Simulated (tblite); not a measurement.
**C5H11AlO: geometry relaxation (part 1 of 2)**

System: C5H11AlO.
Method: GFN2-xTB geometry optimisation, gas phase (tblite 0.8.0).

It belongs to a series of runs on one base structure; here: H on C replaced by vinyl.

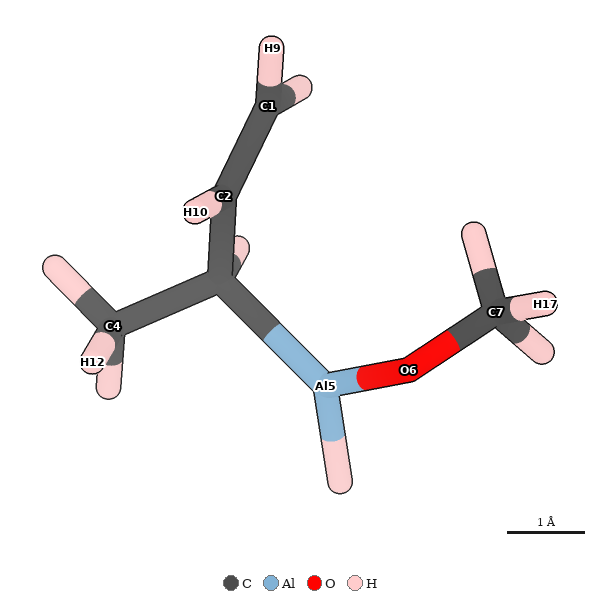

*The starting structure (stick view, seen at a tilt; atoms are numbered from 1 in the order of the input). Sticks mark near contacts.*

**Input file**
```
{"job": {"kind": "relax", "xc": "GFN2-xTB", "basis": "xTB"}, "charge": 0, "multiplicity": 1}
C     -1.454200     1.682300     0.197900
C     -1.167300     0.449400     0.586100
C     -0.844900    -0.655900    -0.385200
C     -1.599600    -1.924000    -0.020300
Al     1.124900    -0.965800    -0.414400
O      2.231000     0.045700     0.664300
C      2.601600     1.229100    -0.004600
H     -1.510600     1.945100    -0.850700
H     -1.648100     2.455500     0.936700
H     -1.092500     0.237300     1.664700
H     -1.160300    -0.358800    -1.418800
H     -1.298500    -2.286800     0.999500
H     -1.388400    -2.729900    -0.742000
H     -2.690200    -1.746800    -0.014000
H      1.744200    -2.043700    -1.408300
H      3.171200     1.005100    -0.916700
H      3.263900     1.820200     0.668100
H      1.708900     1.848400    -0.227200
```

The first line tells a small driver script what to run in tblite; the rest is the geometry in Å.

Machine: 1 CPU thread, shared host.

Command:
```bash
OMP_NUM_THREADS=1 python <driver script> task.json out
```

**Log**
```
step      E/eV     max force
  0    -582.93895    2.637
  1    -583.13689    1.850
  2    -583.25269    1.257
  3    -583.28744    0.679
  4    -583.32634    0.560
  5    -583.35881    0.513
  6    -583.38119    0.418
  7    -583.40376    0.436
  8    -583.42502    0.419
  9    -583.44819    0.467
 10    -583.47079    0.556
 11    -583.50227    0.582
 12    -583.55481    0.708
 13    -583.63513    0.861
 14    -583.71041    0.679
 15    -583.76836    0.766
 16    -583.80031    0.711
 17    -583.84602    0.437
 18    -583.87914    0.330
 19    -583.89779    0.351
 20    -583.91205    0.325
 21    -583.92689    0.296
 22    -583.93808    0.240
 23    -583.94597    0.312
 24    -583.95168    0.256
 25    -583.95631    0.142
 26    -583.95981    0.179
 27    -583.96281    0.144
 28    -583.96565    0.158
 29    -583.96837    0.122
 30    -583.97053    0.114
 31    -583.97248    0.116
 32    -583.97463    0.155
 33    -583.97689    0.128
 34    -583.97897    0.113
 35    -583.98071    0.092
 36    -583.98232    0.103
 37    -583.98415    0.121
 38    -583.98636    0.114
 39    -583.98861    0.123
 40    -583.99033    0.092
 41    -583.99153    0.093
 42    -583.99264    0.089
 43    -583.99385    0.109
 44    -583.99500    0.102
 45    -583.99587    0.056
 46    -583.99643    0.058
 47    -583.99691    0.049
 48    -583.99741    0.049
 49    -583.99782    0.039
 50    -583.99812    0.044
 51    -583.99836    0.043
 52    -583.99864    0.043
 53    -583.99904    0.045
 54    -583.99948    0.046
 55    -583.99987    0.048
 56    -584.00022    0.050
 57    -584.00064    0.048
 58    -584.00129    0.071
 59    -584.00221    0.079
 60    -584.00319    0.063
 61    -584.00405    0.063
 62    -584.00477    0.059
 63    -584.00545    0.064
 64    -584.00606    0.045
 65    -584.00647    0.044
 66    -584.00673    0.042
 67    -584.00696    0.034
 68    -584.00723    0.031
 69    -584.00749    0.032
 70    -584.00771    0.036
 71    -584.00792    0.043
 72    -584.00819    0.042
 73    -584.00853    0.037
 74    -584.00890    0.049
 75    -584.00925    0.045
 76    -584.00961    0.047
 77    -584.01003    0.051
 78    -584.01046    0.048
 79    -584.01082    0.038
 80    -584.01103    0.032
 81    -584.01121    0.031
 82    -584.01143    0.039
 83    -584.01164    0.042
 84    -584.01183    0.039
 85    -584.01203    0.037
 86    -584.01233    0.050
 87    -584.01278    0.059
 88    -584.01331    0.055
 89    -584.01370    0.038
 90    -584.01391    0.032
 91    -584.01404    0.034
 92    -584.01420    0.032
 93    -584.01441    0.037
 94    -584.01464    0.030
 95    -584.01483    0.029
 96    -584.01500    0.032
 97    -584.01520    0.040
 98    -584.01546    0.045
 99    -584.01578    0.038
100    -584.01610    0.041
101    -584.01637    0.038
102    -584.01660    0.032
103    -584.01679    0.029
104    -584.01693    0.027
105    -584.01702    0.026
106    -584.01712    0.023
107    -584.01723    0.025
108    -584.01735    0.021
109    -584.01743    0.021
110    -584.01748    0.017
111    -584.01751    0.013
112    -584.01755    0.014
113    -584.01757    0.010
```

**Trajectory as extended XYZ (Å, eV, eV/Å), 27 of the 114 frames kept, from step=0 to step=113**
```
18
Properties=species:S:1:pos:R:3:forces:R:3 step=0 energy=-582.93895
C    -1.4542    1.6823    0.1979   -0.0590   0.2420   0.3090
C    -1.1673    0.4494    0.5861    0.3460  -0.0880  -0.0830
C    -0.8449   -0.6559   -0.3852   -0.4040   0.4930  -0.1300
C    -1.5996   -1.9240   -0.0203   -0.2440  -0.8670   0.5850
Al    1.1249   -0.9658   -0.4144    1.7550   0.4650   1.3010
O     2.2310    0.0457    0.6643   -1.4490  -1.4020  -1.7000
C     2.6016    1.2291   -0.0046    0.3910   0.7160   0.4860
H    -1.5106    1.9451   -0.8507   -0.0470   0.0710   0.1910
H    -1.6481    2.4555    0.9367    0.0160  -0.0790  -0.3650
H    -1.0925    0.2373    1.6647   -0.0880  -0.1240  -0.6330
H    -1.1603   -0.3588   -1.4188   -0.0260   0.0030   0.5890
H    -1.2985   -2.2868    0.9995   -0.3010   0.2700  -0.8550
H    -1.3884   -2.7299   -0.7420   -0.0460   0.2420   0.2890
H    -2.6902   -1.7468   -0.0140    0.4120  -0.1060   0.0030
H     1.7442   -2.0437   -1.4083   -0.1620   0.4260   0.3820
H     3.1712    1.0051   -0.9167   -0.2120   0.2020   0.0190
H     3.2639    1.8202    0.6681   -0.3020  -0.2850  -0.2520
H     1.7089    1.8484   -0.2272    0.4190  -0.1800  -0.1340
18
Properties=species:S:1:pos:R:3:forces:R:3 step=4 energy=-583.32634
C    -1.4532    1.6880    0.2046    0.0400  -0.0330   0.0160
C    -1.1502    0.4514    0.5724    0.0510   0.0840  -0.0150
C    -0.8449   -0.6544   -0.3762    0.0690   0.0320  -0.0780
C    -1.6033   -1.9346   -0.0149   -0.0230  -0.1390   0.1410
Al    1.1728   -0.9825   -0.3588   -0.1650  -0.1710   0.2780
O     2.1794    0.0144    0.5596   -0.2310  -0.3270  -0.3910
C     2.6093    1.2371    0.0041    0.1480   0.3230  -0.0600
H    -1.5153    1.9533   -0.8378   -0.0320   0.1030  -0.0290
H    -1.6496    2.4639    0.9235   -0.0100   0.0610  -0.0250
H    -1.0971    0.2216    1.6315   -0.0060  -0.1260  -0.0420
H    -1.1673   -0.3547   -1.3876    0.0160   0.0200   0.1240
H    -1.3103   -2.2837    0.9778   -0.0660  -0.0210  -0.0510
H    -1.3875   -2.7266   -0.7311    0.0360  -0.0090   0.0060
H    -2.6794   -1.7564   -0.0126   -0.0160  -0.0330  -0.0240
H     1.7364   -2.0072   -1.3717    0.0630   0.0690   0.1710
H     3.1587    1.0285   -0.9123    0.1080   0.2250  -0.1400
H     3.2573    1.8020    0.6810   -0.0510  -0.2290   0.1850
H     1.7354    1.8459   -0.2362    0.0690   0.1710  -0.0660
18
Properties=species:S:1:pos:R:3:forces:R:3 step=9 energy=-583.44819
C    -1.4433    1.6968    0.2026   -0.0340   0.0770  -0.0270
C    -1.1338    0.4607    0.5685   -0.2000  -0.1700   0.0400
C    -0.8604   -0.6619   -0.3666   -0.1210  -0.0820   0.1050
C    -1.6154   -1.9532   -0.0026   -0.0520   0.1770  -0.1290
Al    1.1042   -1.0733   -0.2850    0.2450   0.0090  -0.3700
O     2.1474    0.0084    0.3908    0.1160   0.4160  -0.1770
C     2.6302    1.2726   -0.0208   -0.0420  -0.1380  -0.0360
H    -1.5233    1.9872   -0.8373    0.0630  -0.1030   0.0900
H    -1.6503    2.4805    0.9126    0.0610  -0.0380   0.0540
H    -1.0980    0.1813    1.6173    0.0140   0.1750   0.0470
H    -1.1651   -0.3462   -1.3680   -0.0270  -0.0730  -0.1400
H    -1.3300   -2.3027    0.9877   -0.0370  -0.0330   0.0870
H    -1.3741   -2.7328   -0.7251   -0.0130  -0.0350   0.0270
H    -2.6876   -1.7742   -0.0207   -0.1550  -0.1100   0.0090
H     1.7642   -2.0055   -1.3078   -0.0750  -0.2820   0.1420
H     3.2037    1.1332   -0.9438    0.0800   0.1960   0.2250
H     3.2471    1.7175    0.7643   -0.0210  -0.0490  -0.0700
H     1.7756    1.9179   -0.2513    0.1990   0.0640   0.1220
18
Properties=species:S:1:pos:R:3:forces:R:3 step=13 energy=-583.63513
C    -1.4357    1.7011    0.2116   -0.0330  -0.4890   0.2570
C    -1.2139    0.4391    0.5882    0.2430   0.3980  -0.2240
C    -0.9634   -0.6845   -0.3435    0.8270  -0.0760  -0.2290
C    -1.6864   -1.9808    0.0115    0.0120  -0.2910   0.1210
Al    1.0813   -1.1432   -0.3203    0.0350   0.5080  -0.5110
O     2.1030    0.1019    0.0226   -0.2550  -0.1530  -0.4340
C     2.6893    1.3578   -0.0694    0.3410   0.3360   0.3880
H    -1.5023    1.9985   -0.8203   -0.0260  -0.1060  -0.0850
H    -1.6143    2.4791    0.9296    0.0830   0.1060   0.1130
H    -1.0957    0.2060    1.6492   -0.2710   0.0240  -0.2270
H    -1.1607   -0.3811   -1.4036   -0.2310  -0.1660   0.6890
H    -1.4002   -2.3373    1.0195   -0.2650   0.2470  -0.3750
H    -1.3636   -2.7498   -0.6973   -0.2110  -0.0460   0.0620
H    -2.7719   -1.8596   -0.0398    0.0830  -0.1310   0.0100
H     1.8016   -2.2360   -1.1623   -0.3180  -0.0850   0.3520
H     3.3786    1.4300   -0.9257   -0.0800  -0.2170   0.3140
H     3.2224    1.5385    0.8783    0.0330   0.2100  -0.3480
H     1.9231    2.1265   -0.2134    0.0320  -0.0680   0.1280
18
Properties=species:S:1:pos:R:3:forces:R:3 step=17 energy=-583.84602
C    -1.4475    1.6846    0.2285    0.0830   0.1220  -0.2280
C    -1.2129    0.4293    0.5777    0.3920  -0.1280   0.1460
C    -0.9203   -0.7198   -0.3319   -0.3830  -0.0500   0.1260
C    -1.7138   -1.9985    0.0076    0.1920   0.0570  -0.0570
Al    1.0971   -1.1068   -0.4580   -0.1870   0.2250  -0.1420
O     2.0752    0.1809   -0.2012    0.2080   0.2840   0.0930
C     2.7307    1.4136   -0.0633   -0.0810  -0.1090  -0.1350
H    -1.4914    1.9750   -0.8080   -0.0610   0.0590  -0.0750
H    -1.5815    2.4787    0.9514   -0.0330  -0.1880  -0.0880
H    -1.1352    0.2310    1.6371   -0.1070  -0.2790   0.1630
H    -1.1997   -0.4210   -1.3502   -0.1110   0.1050  -0.1410
H    -1.4667   -2.3253    1.0059    0.0340  -0.1310   0.3620
H    -1.3918   -2.7759   -0.6788   -0.0460  -0.2200  -0.1010
H    -2.8035   -1.9161   -0.0484    0.1810   0.2960  -0.1570
H     1.7567   -2.3702   -1.0319   -0.1460  -0.0250   0.1570
H     3.4589    1.5388   -0.8591    0.2340  -0.0890  -0.1260
H     3.2322    1.4943    0.8999   -0.0070  -0.1070   0.0880
H     2.0046    2.2137   -0.1623   -0.1620   0.1770   0.1150
18
Properties=species:S:1:pos:R:3:forces:R:3 step=22 energy=-583.93808
C    -1.4186    1.6639    0.2142    0.0150  -0.0850   0.0540
C    -1.1727    0.4129    0.5903   -0.2000  -0.0500  -0.1110
C    -0.9366   -0.7326   -0.3314    0.1570  -0.0420  -0.1270
C    -1.6998   -2.0188    0.0175   -0.0140   0.0370  -0.0110
Al    1.0846   -1.0485   -0.5426   -0.0760   0.1520   0.1700
O     2.0757    0.2441   -0.2949   -0.0850  -0.0690   0.0030
C     2.7547    1.4498   -0.0770   -0.0400  -0.0620   0.0040
H    -1.4948    1.9690   -0.8189    0.0950  -0.1190   0.0240
H    -1.5733    2.4445    0.9402    0.0060   0.0230   0.0200
H    -1.1669    0.1845    1.6508    0.0890  -0.0590  -0.0230
H    -1.2556   -0.4162   -1.3382   -0.1130   0.0220  -0.0070
H    -1.4946   -2.3419    1.0394    0.0250   0.0240  -0.1080
H    -1.4114   -2.8203   -0.6686    0.0640   0.0410   0.1290
H    -2.7773   -1.8771   -0.0839   -0.0010   0.0530   0.0260
H     1.6889   -2.4101   -0.9277   -0.0380   0.0830   0.0380
H     3.5223    1.5775   -0.8402    0.0410   0.0770  -0.0490
H     3.2273    1.4534    0.9077    0.0020  -0.0840   0.0110
H     2.0393    2.2725   -0.1216    0.0730   0.0590  -0.0430
18
Properties=species:S:1:pos:R:3:forces:R:3 step=26 energy=-583.95981
C    -1.4084    1.6494    0.2178   -0.0910   0.0240   0.0110
C    -1.1909    0.3930    0.5844    0.0950   0.0150   0.0400
C    -0.9357   -0.7372   -0.3501   -0.1670   0.0620   0.0120
C    -1.6972   -2.0165    0.0165   -0.0110  -0.0190  -0.0340
Al    1.0681   -1.0232   -0.5291   -0.0160  -0.0600  -0.0250
O     2.0645    0.2657   -0.3340    0.0360   0.1050   0.0360
C     2.7625    1.4534   -0.0851    0.0370   0.0570   0.0100
H    -1.4770    1.9473   -0.8171    0.0720  -0.0710  -0.0060
H    -1.5702    2.4358    0.9366    0.0260  -0.0210   0.0340
H    -1.1586    0.1532    1.6428   -0.0060  -0.0390  -0.0320
H    -1.2919   -0.4103   -1.3408   -0.0110  -0.0470  -0.0480
H    -1.4964   -2.3430    1.0361    0.0300   0.1260   0.0120
H    -1.4020   -2.8303   -0.6445    0.0100  -0.0360  -0.0620
H    -2.7703   -1.8556   -0.0908   -0.0260  -0.0680   0.0250
H     1.6622   -2.3962   -0.8795   -0.0020   0.0660   0.0520
H     3.5416    1.6076   -0.8371   -0.0110  -0.0810   0.0230
H     3.2188    1.4143    0.9077    0.0300  -0.0100  -0.0530
H     2.0721    2.2988   -0.1187    0.0060  -0.0040   0.0060
18
Properties=species:S:1:pos:R:3:forces:R:3 step=30 energy=-583.97053
C    -1.4188    1.6417    0.2238    0.0980  -0.0080  -0.0010
C    -1.1883    0.3869    0.5847   -0.0600  -0.0330  -0.0180
C    -0.9561   -0.7329   -0.3634    0.0520  -0.0380  -0.0610
C    -1.6995   -2.0183    0.0090   -0.0080   0.0070   0.0190
Al    1.0562   -1.0034   -0.5320   -0.0170   0.0280  -0.0040
O     2.0573    0.2873   -0.3425   -0.0620  -0.0170   0.0060
C     2.7715    1.4645   -0.0864   -0.0160  -0.0590  -0.0020
H    -1.4523    1.9188   -0.8175   -0.0400   0.0620   0.0090
H    -1.5624    2.4286    0.9445   -0.0060   0.0190  -0.0140
H    -1.1558    0.1303    1.6370   -0.0120  -0.0310   0.0400
H    -1.3180   -0.4163   -1.3533   -0.0370   0.0450  -0.0360
H    -1.4903   -2.3143    1.0348    0.0300   0.0130   0.0310
H    -1.3972   -2.8401   -0.6428   -0.0240   0.0370   0.0060
H    -2.7742   -1.8633   -0.0887   -0.0340  -0.1080  -0.0170
H     1.6476   -2.3823   -0.8453    0.0300   0.0270   0.0320
H     3.5543    1.6039   -0.8341    0.0120  -0.0210  -0.0420
H     3.2284    1.3995    0.9018    0.0440   0.0580   0.0360
H     2.0889    2.3158   -0.1144    0.0480   0.0210   0.0160
18
Properties=species:S:1:pos:R:3:forces:R:3 step=35 energy=-583.98071
C    -1.3996    1.6343    0.2297   -0.0350   0.0290  -0.0050
C    -1.1976    0.3714    0.5797    0.0050   0.0430  -0.0290
C    -0.9785   -0.7328   -0.3924   -0.0810   0.0260   0.0280
C    -1.7033   -2.0195    0.0054   -0.0110  -0.0460  -0.0180
Al    1.0321   -0.9793   -0.5311    0.0310  -0.0290  -0.0130
O     2.0343    0.3067   -0.3354    0.0220   0.0360   0.0520
C     2.7820    1.4635   -0.0868    0.0260   0.0370   0.0110
H    -1.4409    1.9143   -0.8112   -0.0120   0.0510   0.0180
H    -1.5542    2.4240    0.9455    0.0500  -0.0200   0.0250
H    -1.1592    0.0947    1.6303   -0.0370   0.0220  -0.0790
H    -1.3561   -0.4066   -1.3748   -0.0370   0.0050   0.0410
H    -1.4712   -2.2800    1.0379   -0.0170  -0.0580  -0.0560
H    -1.3959   -2.8426   -0.6386    0.0520  -0.0700   0.0290
H    -2.7848   -1.9073   -0.0886    0.0110   0.0190   0.0270
H     1.6498   -2.3529   -0.8013    0.0230  -0.0080   0.0200
H     3.5608    1.5817   -0.8450   -0.0290  -0.0250   0.0060
H     3.2506    1.4027    0.8993    0.0010  -0.0260  -0.0410
H     2.1232    2.3341   -0.1076    0.0360   0.0140  -0.0150
18
Properties=species:S:1:pos:R:3:forces:R:3 step=39 energy=-583.98861
C    -1.3904    1.6377    0.2311   -0.0590   0.0190  -0.0090
C    -1.2075    0.3677    0.5639   -0.0510   0.0010  -0.0040
C    -1.0107   -0.7322   -0.4115    0.1010  -0.0370  -0.0600
C    -1.7070   -2.0319   -0.0033    0.0310  -0.0140   0.0120
Al    1.0159   -0.9596   -0.5323    0.0250   0.0010   0.0310
O     2.0165    0.3287   -0.3170   -0.0460  -0.0200  -0.0080
C     2.7952    1.4696   -0.0865   -0.0320  -0.0400  -0.0150
H    -1.4391    1.9344   -0.8029    0.0090   0.0500  -0.0520
H    -1.5309    2.4179    0.9569    0.0450   0.0270   0.0820
H    -1.1760    0.0726    1.6055   -0.0130   0.0450   0.0860
H    -1.4029   -0.3954   -1.3806   -0.0530  -0.0500  -0.0600
H    -1.4614   -2.2756    1.0278   -0.0020  -0.0480   0.0590
H    -1.3799   -2.8654   -0.6254    0.0020   0.0120  -0.0410
H    -2.7910   -1.9416   -0.0829    0.0070  -0.0070  -0.0330
H     1.6610   -2.3356   -0.7571   -0.0320   0.0490   0.0170
H     3.5631    1.5581   -0.8567    0.0320   0.0000  -0.0210
H     3.2728    1.3979    0.8916    0.0450  -0.0050   0.0260
H     2.1635    2.3590   -0.1053   -0.0090   0.0170  -0.0110
18
Properties=species:S:1:pos:R:3:forces:R:3 step=43 energy=-583.99385
C    -1.3974    1.6436    0.2308    0.0270  -0.0120   0.0120
C    -1.2211    0.3682    0.5540    0.0000   0.0100  -0.0040
C    -1.0181   -0.7341   -0.4262   -0.0840   0.0280   0.0640
C    -1.7021   -2.0411   -0.0055    0.0160   0.0060   0.0040
Al    1.0090   -0.9512   -0.5259   -0.0470   0.0170   0.0190
O     2.0025    0.3386   -0.3043    0.0270   0.0360  -0.0120
C     2.8002    1.4685   -0.0873    0.0310   0.0130   0.0020
H    -1.4380    1.9572   -0.8020   -0.0070   0.0080   0.0680
H    -1.5091    2.4161    0.9750   -0.0050  -0.0400  -0.0380
H    -1.1888    0.0755    1.6007   -0.0140   0.0360  -0.0550
H    -1.4330   -0.4036   -1.3912    0.0320  -0.0780   0.0190
H    -1.4571   -2.2843    1.0286    0.0100   0.0070  -0.0260
H    -1.3702   -2.8744   -0.6266    0.0030   0.0300  -0.0230
H    -2.7883   -1.9606   -0.0858    0.0490  -0.0060  -0.0230
H     1.6639   -2.3200   -0.7341   -0.0200  -0.0060   0.0110
H     3.5650    1.5426   -0.8652   -0.0200  -0.0140   0.0130
H     3.2906    1.3952    0.8872   -0.0130   0.0010  -0.0350
H     2.1831    2.3702   -0.1073    0.0150  -0.0370   0.0050
18
Properties=species:S:1:pos:R:3:forces:R:3 step=48 energy=-583.99741
C    -1.3924    1.6470    0.2335   -0.0020   0.0180  -0.0030
C    -1.2369    0.3670    0.5440   -0.0040  -0.0020   0.0120
C    -1.0405   -0.7345   -0.4323    0.0450  -0.0130  -0.0160
C    -1.6973   -2.0505   -0.0082   -0.0050  -0.0040  -0.0040
Al    0.9912   -0.9314   -0.5159   -0.0050   0.0290   0.0080
O     1.9901    0.3579   -0.3055   -0.0020  -0.0360   0.0040
C     2.8117    1.4702   -0.0907    0.0010   0.0010  -0.0120
H    -1.4358    1.9773   -0.7908    0.0010   0.0120  -0.0360
H    -1.4912    2.4082    0.9873   -0.0180   0.0300   0.0250
H    -1.2049    0.0745    1.5880   -0.0150  -0.0160   0.0390
H    -1.4614   -0.4267   -1.3994    0.0190   0.0150  -0.0140
H    -1.4480   -2.2865    1.0252    0.0050  -0.0210   0.0040
H    -1.3553   -2.8775   -0.6317    0.0300   0.0110  -0.0110
H    -2.7822   -1.9848   -0.0938   -0.0270  -0.0250   0.0110
H     1.6535   -2.3020   -0.6950   -0.0340   0.0000   0.0100
H     3.5707    1.5286   -0.8732    0.0190   0.0000  -0.0210
H     3.3073    1.3872    0.8790   -0.0010  -0.0130   0.0000
H     2.2127    2.3823   -0.1053   -0.0090   0.0130   0.0010
18
Properties=species:S:1:pos:R:3:forces:R:3 step=52 energy=-583.99864
C    -1.3917    1.6520    0.2341   -0.0250  -0.0130   0.0100
C    -1.2416    0.3701    0.5448   -0.0040   0.0080   0.0020
C    -1.0408   -0.7347   -0.4296   -0.0310   0.0270   0.0110
C    -1.6965   -2.0535   -0.0091    0.0190   0.0070  -0.0010
Al    0.9865   -0.9261   -0.5097    0.0060  -0.0210  -0.0010
O     1.9922    0.3571   -0.3073    0.0150   0.0210  -0.0020
C     2.8147    1.4698   -0.0945    0.0020  -0.0060   0.0010
H    -1.4365    1.9854   -0.7911    0.0160  -0.0140   0.0310
H    -1.4932    2.4115    0.9920   -0.0080  -0.0050  -0.0270
H    -1.2130    0.0761    1.5905   -0.0180   0.0080  -0.0190
H    -1.4565   -0.4333   -1.4014    0.0080   0.0400   0.0060
H    -1.4451   -2.2944    1.0232   -0.0040  -0.0120  -0.0090
H    -1.3440   -2.8727   -0.6378   -0.0050   0.0000   0.0030
H    -2.7832   -1.9946   -0.0943    0.0340  -0.0200   0.0010
H     1.6410   -2.2994   -0.6865   -0.0180  -0.0110   0.0100
H     3.5740    1.5274   -0.8782   -0.0090   0.0020   0.0060
H     3.3088    1.3824    0.8758    0.0140   0.0060  -0.0120
H     2.2161    2.3834   -0.1056    0.0090  -0.0170  -0.0100
```

Timing: the GFN2-xTB geometry optimisation behind this (18 atoms in its input) needed 0.82 s of wall time on one thread of Intel Xeon 6975P-C, with a peak memory of 0.18 GiB. The machine was shared with other jobs.
